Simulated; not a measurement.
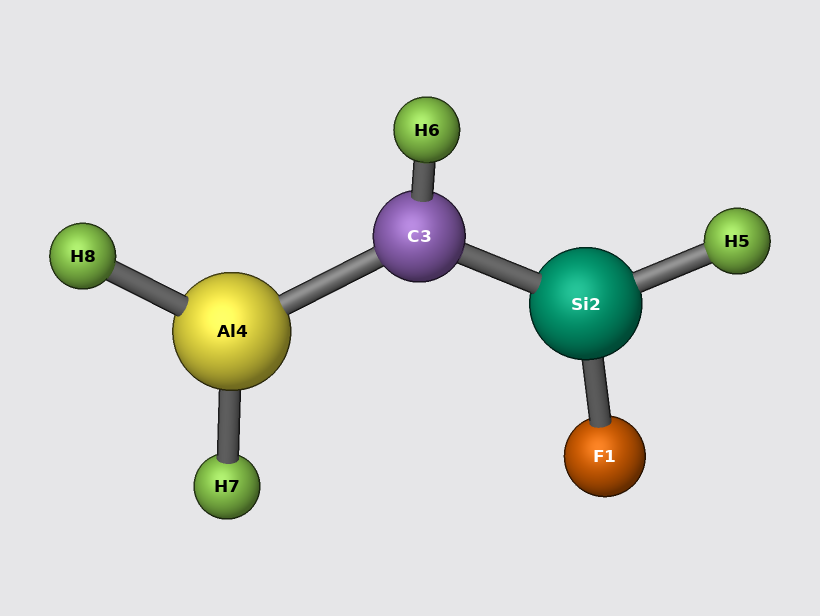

The questions are on Mulliken charges. The computed structure is the end point of a PBE0-D4/def2-TZVP optimisation. No frequency run is at hand to confirm it as a minimum. Properties computed with RKS PBE0-D4/def2-TZVP.

List the Mulliken charges.

```json
{"atom": "F1", "value (e)": "−0.28"}
{"atom": "Si2", "value (e)": "0.49"}
{"atom": "C3", "value (e)": "−0.51"}
{"atom": "Al4", "value (e)": "0.33"}
{"atom": "H5", "value (e)": "0.01"}
{"atom": "H6", "value (e)": "0.16"}
{"atom": "H7", "value (e)": "−0.10"}
{"atom": "H8", "value (e)": "−0.11"}
```

Mulliken values depend strongly on the basis set and can even reverse the polarity of a bond.

Run time: the PBE0-D4/def2-TZVP run behind this (8 atoms in its input) took 11 s on 2 threads of AMD EPYC 9R45. The host was shared, so the time is rough. The program was a development build.
